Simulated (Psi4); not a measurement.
Run report: GeNH₂Cl, frequency calculation (part 1 of 2)

GeNH₂Cl, SMILES [NH2][Ge][Cl], computed with PBE0/def2-TZVP, RKS, dispersion D4 (Psi4 1.11).

The run did not end well. The geometry was optimised with PBE0/def2-TZVP.

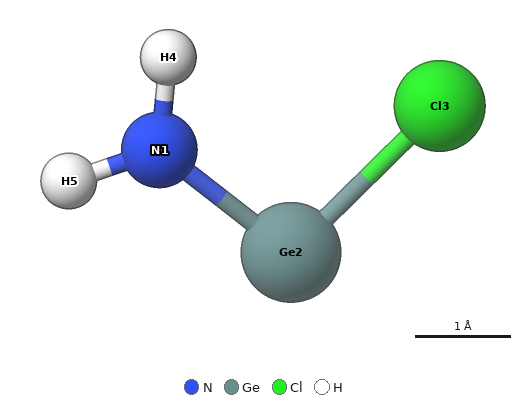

Figure 1. The structure as given in the input (ball-and-stick view, seen at a tilt; atoms are numbered from 1 in the order of the input). Sticks mark near contacts.

## The input (clgeh2n.in)
```
memory 3.3 GB

molecule molecule1 {
  0 1
  N     -0.497371     0.244814    -0.321264
  Ge    -0.102078    -1.245496     0.628351
  Cl     1.971619    -0.656905     1.113085
  H      0.146617     1.005279    -0.479677
  H     -1.399891     0.389626    -0.746727
  units angstrom
  symmetry c1
}

set globals {
  basis                      def2-TZVP
  scf_type                   df
  rotational_symmetry_number 1
}

frequencies("pbe0-d4")
```

Run on 2 threads of Intel Xeon @ 2.50GHz (Skylake/Cascade Lake), 189 GiB of memory available, shared host.

Launched with:
```bash
psi4 clgeh2n.in clgeh2n.out -n 2
```

## Output
```
Psi4 1.11 release

         ----------------------------------------------------------
                                   FINDIF
         ----------------------------------------------------------

  Using finite-differences of gradients to determine vibrational frequencies and
  normal modes. Resulting frequencies are only valid at stationary points.
    Generating geometries for use with 3-point formula.
    Displacement size will be 5.00e-03.
    Number of atoms is 5.
    Number of irreps is 1.
    Number of SALCs is 12.
    Translations projected? 1. Rotations projected? 0.
    Index of SALCs per irrep:
      1 :  0  1  2  3  4  5  6  7  8  9  10  11
    Number of SALCs per irrep:
      Irrep 1: 12
    Number of geometries (including reference) is 25.
    Number of displacements per irrep:
      Irrep 1: 24
 25 displacements needed ...

  //>>>>>>>>>>>>>>>>>>>>>>>>>>>>>>>>>>>//
  //    FiniteDifference Computations  //
  //<<<<<<<<<<<<<<<<<<<<<<<<<<<<<<<<<<<//

    -----------------------------------------------------------------------
                               Psi4 1.11 release

    h
    h
    h

    -----------------------------------------------------------------------

gradient() will perform analytic gradient computation.

   => Loading Basis Set <=

    Name: DEF2-TZVP
    Role: ORBITAL
    Keyword: BASIS

   => PBE0-D4(BJ,EEQ)ATM: Empirical Dispersion <=

        a1 =       0.400856
        a2 =       5.029288
       alp =      16.000000
        s6 =       1.000000
        s8 =       1.200655
        s9 =       1.000000
        ga =       3.000000
        gc =       2.000000
        wf =       6.000000

         ---------------------------------------------------------
                                   SCF
                              RKS Reference
                        2 Threads,   3147 MiB Core
         ---------------------------------------------------------

  ==> Geometry <==

    Molecular point group: c1
    Full point group: C1

    Geometry (in Bohr), charge = 0, multiplicity = 1:

       Center              X                  Y                   Z               Mass
    ------------   -----------------  -----------------  -----------------  -----------------
         N           -1.744322151578     2.129918353486    -1.811918417805    14.003074004430
         GE          -0.997326642267    -0.686359388545    -0.017406143178    73.921177761000
         CL           2.921392754916     0.425916401365     0.898608360519    34.968852682000
         H           -0.527361203496     3.566988931483    -2.111275602517     1.007825032230
         H           -3.449837774326     2.403573373166    -2.615926964321     1.007825032230

  Running in c1 symmetry.

  Rotational constants: A =      0.39179  B =      0.12485  C =      0.09468 [cm^-1]
  Rotational constants: A =  11745.70156  B =   3743.04186  C =   2838.49060 [MHz]
  Nuclear repulsion =  243.248819903491608

  Charge       = 0
  Multiplicity = 1
  Electrons    = 58
  Nalpha       = 29
  Nbeta        = 29

  ==> Algorithm <==

  SCF Algorithm Type is DF.
  DIIS enabled.
  MOM disabled.
  Fractional occupation disabled.
  Guess Type is SAD.
  Energy threshold   = 1.00e-08
  Density threshold  = 1.00e-08
  Integral threshold = 1.00e-12

  ==> Primary Basis <==

  Basis Set: DEF2-TZVP
    Blend: DEF2-TZVP
    Number of shells: 48
    Number of basis functions: 128
    Number of Cartesian functions: 145
    Spherical Harmonics?: true
    Max angular momentum: 3

  ==> DFT Potential <==

   => LibXC <=

    Version 7.1.2

   => Composite Functional: PBE0-D4BJEEQATM <=

    PBE0-d4bjeeqatm Hyb-GGA Exchange-Correlation Functional

    Deriv               =              1
    GGA                 =           TRUE
    Meta                =          FALSE

    Exchange Hybrid     =           TRUE
    MP2 Hybrid          =          FALSE

   => Exchange Functionals <=

    0.7500   Perdew, Burke & Ernzerhof

   => Exact (HF) Exchange <=

    0.2500               HF

   => Correlation Functionals <=

    1.0000   Perdew, Burke & Ernzerhof

   => LibXC Density Thresholds  <==

    XC_HYB_GGA_XC_PBEH:  1.00E-15

   => Molecular Quadrature <=

    Radial Scheme          =       TREUTLER
    Pruning Scheme         =           NONE
    Nuclear Scheme         =       TREUTLER

    Blocking Scheme        =         OCTREE
    BS radius alpha        =              1
    Pruning alpha          =              1
    Radial Points          =             75
    Spherical Points       =            302
    Total Points           =         107124
    Total Blocks           =            861
    Max Points             =            256
    Max Functions          =            125
    Weights Tolerance      =       1.00E-15

   => Loading Basis Set <=

    Name: (DEF2-TZVP AUX)
    Role: JKFIT
    Keyword: DF_BASIS_SCF

  ==> Integral Setup <==

  DFHelper Memory: AOs need 0.067 GiB; user supplied 2.005 GiB.
  SCF_SUBTYPE=INCORE selected. In-core MEM_DF algorithm will be used.
  Using in-core AOs.

  ==> MemDFJK: Density-Fitted J/K Matrices <==

    J tasked:                   Yes
    K tasked:                   Yes
    wK tasked:                   No
    Memory [MiB]:              2053
    Algorithm:                 Core
    Schwarz Cutoff:           1E-12
    Mask sparsity (%):       2.4902
    Fitting Condition:        1E-10

   => Auxiliary Basis Set <=

  Basis Set: (DEF2-TZVP AUX)
    Blend: DEF2-UNIVERSAL-JKFIT
    Number of shells: 135
    Number of basis functions: 507
    Number of Cartesian functions: 659
    Spherical Harmonics?: true
    Max angular momentum: 5

  Cached 100.0% of DFT collocation blocks in 0.300 [GiB].

  Minimum eigenvalue in the overlap matrix is 2.2872517931E-03.
  Reciprocal condition number of the overlap matrix is 3.8254059083E-04.
    Using symmetric orthogonalization.

  ==> Pre-Iterations <==

  SCF Guess: Superposition of Atomic Densities via on-the-fly atomic UHF (no occupation information).

   -------------------------
    Irrep   Nso     Nmo
   -------------------------
     A        128     128
   -------------------------
    Total     128     128
   -------------------------

  ==> Iterations <==

                           Total Energy        Delta E     RMS |[F,P]|

   @DF-RKS iter SAD: -2589.10475740130323   -2.58910e+03   0.00000e+00
   @DF-RKS iter   1: -2591.24073467615472   -2.13598e+00   2.37648e-02 DIIS/ADIIS
   @DF-RKS iter   2: -2588.35052198973608    2.89021e+00   4.40649e-02 DIIS/ADIIS
   @DF-RKS iter   3: -2592.76199646107125   -4.41147e+00   3.06164e-03 DIIS/ADIIS
   @DF-RKS iter   4: -2592.78595292886712   -2.39565e-02   5.78254e-04 DIIS/ADIIS
   @DF-RKS iter   5: -2592.78754164020620   -1.58871e-03   3.14776e-04 DIIS/ADIIS
   @DF-RKS iter   6: -2592.78824454116193   -7.02901e-04   6.88529e-05 DIIS
   @DF-RKS iter   7: -2592.78828606398156   -4.15228e-05   1.57616e-05 DIIS
   @DF-RKS iter   8: -2592.78828772830275   -1.66432e-06   4.45490e-06 DIIS
   @DF-RKS iter   9: -2592.78828788813144   -1.59829e-07   9.62664e-07 DIIS
   @DF-RKS iter  10: -2592.78828789525551   -7.12407e-09   1.13106e-07 DIIS
   @DF-RKS iter  11: -2592.78828789539875   -1.43245e-10   5.30967e-08 DIIS
   @DF-RKS iter  12: -2592.78828789542513   -2.63753e-11   1.18992e-08 DIIS
   @DF-RKS iter  13: -2592.78828789542649   -1.36424e-12   1.97616e-09 DIIS
  Energy and wave function converged.

  ==> Post-Iterations <==

   Electrons on quadrature grid:
      Ntotal   =   57.9999962207 ; deviation = -3.779e-06

    Orbital Energies [Eh]
    ---------------------

    Doubly Occupied:

       1A   -399.119003     2A   -101.674725     3A    -49.933619
       4A    -44.415665     5A    -44.414452     6A    -44.412652
       7A    -14.389597     8A     -9.501473     9A     -7.232583
      10A     -7.229142    11A     -7.228124    12A     -6.301369
      13A     -4.459187    14A     -4.455701    15A     -4.450272
      16A     -1.255068    17A     -1.253625    18A     -1.250638
      19A     -1.249131    20A     -1.246102    21A     -0.885284
      22A     -0.812944    23A     -0.539246    24A     -0.523712
      25A     -0.394644    26A     -0.339144    27A     -0.326123
      28A     -0.298854    29A     -0.276398

    Virtual:

      30A     -0.066130    31A      0.002448    32A      0.034952
      33A      0.093243    34A      0.098084    35A      0.201281
      36A      0.209804    37A      0.228906    38A      0.248307
      39A      0.253022    40A      0.287130    41A      0.315873
      42A      0.319280    43A      0.331494    44A      0.372699
      45A      0.387309    46A      0.406310    47A      0.411895
      48A      0.436816    49A      0.466336    50A      0.469723
      51A      0.486088    52A      0.516910    53A      0.560029
      54A      0.591328    55A      0.615424    56A      0.649717
      57A      0.662627    58A      0.863079    59A      0.873589
      60A      0.900938    61A      0.904869    62A      0.947995
      63A      1.033823    64A      1.047181    65A      1.081091
      66A      1.113799    67A      1.133637    68A      1.180434
      69A      1.188010    70A      1.296779    71A      1.313788
      72A      1.388511    73A      1.450828    74A      1.507121
      75A      1.513498    76A      1.710574    77A      1.794309
      78A      1.816836    79A      1.858094    80A      1.884964
      81A      1.903069    82A      1.910499    83A      1.913438
      84A      2.003741    85A      2.113637    86A      2.118078
      87A      2.124365    88A      2.150794    89A      2.199882
      90A      2.235641    91A      2.255770    92A      2.260382
      93A      2.274307    94A      2.307743    95A      2.352267
      96A      2.397124    97A      2.449711    98A      2.501265
      99A      2.597882   100A      2.684264   101A      2.698401
     102A      2.732323   103A      2.743960   104A      2.846069
     105A      2.946349   106A      3.151961   107A      3.293940
     108A      3.719961   109A      4.063559   110A      4.107822
     111A      4.169779   112A      4.256707   113A      4.272114
     114A      4.458326   115A      4.595098   116A      4.718677
     117A      4.750787   118A      4.782920   119A      4.965522
     120A      5.016920   121A      5.279680   122A      5.697420
     123A      5.924773   124A     10.772964   125A     10.792155
     126A     11.026322   127A     24.945142   128A     31.789309

    Final Occupation by Irrep:
              A
    DOCC [    29 ]
    NA   [    29 ]
    NB   [    29 ]

  @DF-RKS Final Energy: -2592.78828789542649

   => Energetics <=

    Nuclear Repulsion Energy =            243.2488199034916079
    One-Electron Energy =               -4091.6493376501612147
    Two-Electron Energy =                1342.0706161557577616
    DFT Exchange-Correlation Energy =     -86.4550737476697293
    Empirical Dispersion Energy =          -0.0033125568446569
    VV10 Nonlocal Energy =                  0.0000000000000000
    Total Energy =                      -2592.7882878954264925

Computation Completed

Properties will be evaluated at   0.000000,   0.000000,   0.000000 [a0]

Properties computed using the SCF density matrix

 Multipole Moments:

 ------------------------------------------------------------------------------------
     Multipole            Electronic (a.u.)      Nuclear  (a.u.)        Total (a.u.)
 ------------------------------------------------------------------------------------

 L = 1.  Multiply by 2.5417464519 to convert [e a0] to [Debye]
 Dipole X            :         -2.5299541            1.5617702           -0.9681839
 Dipole Y            :         -5.8740212            6.1570692            0.2830480
 Dipole Z            :          2.1665993           -2.6912859           -0.5246867
 Magnitude           :                                                    1.1370102

 ------------------------------------------------------------------------------------

	total time  =         28 seconds =       0.47 minutes

         ------------------------------------------------------------
                                   SCF GRAD
         ------------------------------------------------------------

  ==> Geometry <==

    Molecular point group: c1
    Full point group: C1

    Geometry (in Bohr), charge = 0, multiplicity = 1:

       Center              X                  Y                   Z               Mass
    ------------   -----------------  -----------------  -----------------  -----------------
         N           -1.744322151578     2.129918353486    -1.811918417805    14.003074004430
         GE          -0.997326642267    -0.686359388545    -0.017406143178    73.921177761000
         CL           2.921392754916     0.425916401365     0.898608360519    34.968852682000
         H           -0.527361203496     3.566988931483    -2.111275602517     1.007825032230
         H           -3.449837774326     2.403573373166    -2.615926964321     1.007825032230

  Nuclear repulsion =  243.248819903491608

  ==> Basis Set <==

  Basis Set: DEF2-TZVP
    Blend: DEF2-TZVP
    Number of shells: 48
    Number of basis functions: 128
    Number of Cartesian functions: 145
    Spherical Harmonics?: true
    Max angular momentum: 3

  ==> DFJKGrad: Density-Fitted SCF Gradients <==

    Gradient:                    1
    J tasked:                  Yes
    K tasked:                  Yes
    wK tasked:                  No
    Integrals threads:           2
    Memory [MiB]:             2360
    Schwarz Cutoff:          1E-12
    Fitting Condition:       1E-10

   => Auxiliary Basis Set <=

  Basis Set: (DEF2-TZVP AUX)
    Blend: DEF2-UNIVERSAL-JKFIT
    Number of shells: 135
    Number of basis functions: 507
    Number of Cartesian functions: 659
    Spherical Harmonics?: true
    Max angular momentum: 5

   => Molecular Quadrature <=

    Radial Scheme          =       TREUTLER
    Pruning Scheme         =           NONE
    Nuclear Scheme         =       TREUTLER

    Blocking Scheme        =         OCTREE
    BS radius alpha        =              1
    Pruning alpha          =              1
    Radial Points          =             75
    Spherical Points       =            302
    Total Points           =         107124
    Total Blocks           =            861
    Max Points             =            256
    Max Functions          =            125
    Weights Tolerance      =       1.00E-15

  -Total Gradient:
     Atom            X                  Y                   Z
    ------   -----------------  -----------------  -----------------
       1       -0.000056604194    -0.000037966654    -0.000002521720
       2        0.000042246351     0.000018229819     0.000007304681
       3       -0.000002626947     0.000038657823    -0.000022165348
       4       -0.000008603182     0.000009379860    -0.000007349178
       5       -0.000008558372     0.000005597728    -0.000006554743

	total time  =          8 seconds =       0.13 minutes

    Psi4 run time: 0:00:37.46

    -----------------------------------------------------------------------
                               Psi4 1.11 release

    h
    h
    h

    -----------------------------------------------------------------------

gradient() will perform analytic gradient computation.

  ==> Geometry <==

    Molecular point group: c1
    Full point group: C1

    Geometry (in Bohr), charge = 0, multiplicity = 1:

       Center              X                  Y                   Z               Mass
    ------------   -----------------  -----------------  -----------------  -----------------
         N           -1.745581189377     2.129918353486    -1.811918417805    14.003074004430
         GE          -0.997167674761    -0.686359388545    -0.017406143178    73.921177761000
         CL           2.921551722423     0.425916401365     0.898608360519    34.968852682000
         H           -0.527202235990     3.566988931483    -2.111275602517     1.007825032230
[... cut ...]
     Multipole            Electronic (a.u.)      Nuclear  (a.u.)        Total (a.u.)
 ------------------------------------------------------------------------------------
```

Timing: the Psi4 run behind this (5 atoms in its input) was stopped at its time limit after 9.2 min of wall time on 2 threads of Intel Xeon at 2.5 GHz (Skylake/Cascade Lake). The machine was shared with other jobs.
